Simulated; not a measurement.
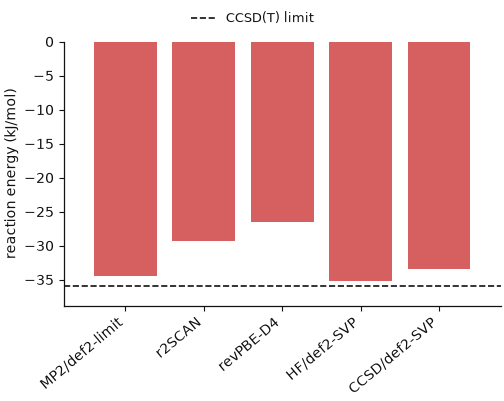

Electronic reaction energy of CH₃LiO ([Li][O]C) + C₃H₁₀OSi (C[Si](C)(C)O) → C₃H₉LiOSi ([Li][O][Si](C)(C)C) + CH₄O (CO) (SMILES in brackets) at several levels (functionals in def2-TZVPP unless a basis is named), isolated molecules at PBE0-D4 triple-zeta geometries, minima by their frequencies, no zero-point or thermal terms. The line is frozen-core CCSD(T) at the basis limit (MP2 extrapolated from triple and quadruple zeta, plus CCSD(T) less MP2 in a smaller set). No dispersion term is added to r2SCAN. The distance of HF/def2-SVP and CCSD/def2-SVP to the limit includes basis error.

**What range do the values span, the line included?**

From −36.0 kJ/mol (CCSD(T) limit) to −26.5 kJ/mol (revPBE-D4).

**What do zero-point energy and temperature add?**

Zero-point change 3.0 kJ/mol; at 298.15 K and 1 bar the CCSD(T) limit plus thermal terms gives an enthalpy of reaction of −32.9 and a free energy of −33.0 kJ/mol (harmonic PBE0-D4 modes, ideal gas).

Caveats: outer-core shells are correlated without core-valence functions, which makes the correlated values less sure.
